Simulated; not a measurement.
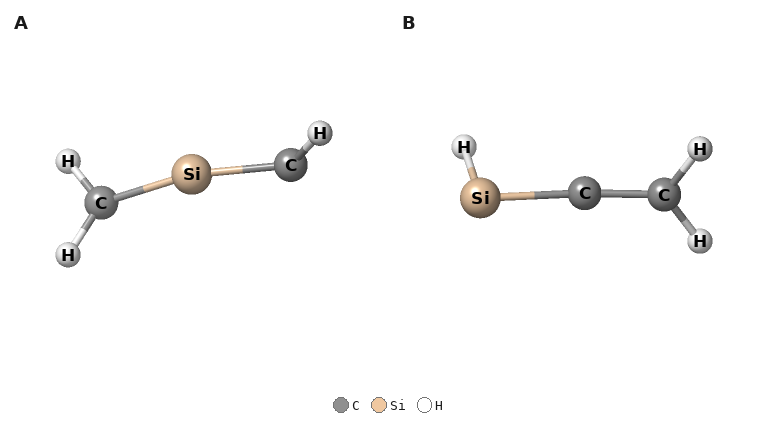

2 stationary structures of one formula. State: charge −1, singlet. Geometries: PBE0-D4/def2-TZVPD. Electronic energies: RHF-CCSD(T) (frozen core)/def2-TZVPPD, without zero-point energy. No frequency run is at hand to confirm each as a minimum.

Question: Which structure is the most stable?

Answer: B is lowest (Cs); A lies 35.2 kcal/mol above it (Cs).

Give E(B) − E(A) in kcal/mol at these levels too: PBE0-D4/def2-TZVPPD; PBE0-D4/def2-TZVPD; PBE-D4/def2-TZVPPD; B3LYP-D4/def2-TZVPPD; ωB97M-V/def2-TZVPPD; RHF-CCSD(T) (frozen core)/def2-TZVPPD; r2SCAN-D4/def2-TZVPPD.

```csv
level,E(B) − E(A) (kcal/mol)
PBE0-D4/def2-TZVPPD,−38.0
PBE0-D4/def2-TZVPD,−38.3
PBE-D4/def2-TZVPPD,−36.0
B3LYP-D4/def2-TZVPPD,−38.9
ωB97M-V/def2-TZVPPD,−38.3
RHF-CCSD(T) (frozen core)/def2-TZVPPD,−35.2
r2SCAN-D4/def2-TZVPPD,−36.2
```

Time and hardware: 14 timed runs behind this (inputs of 6 atoms) took 0.95 to 19 s of wall time each (median 1.9 s), on 2 threads of AMD EPYC 9R14. The hosts were shared, and the program was a development build.
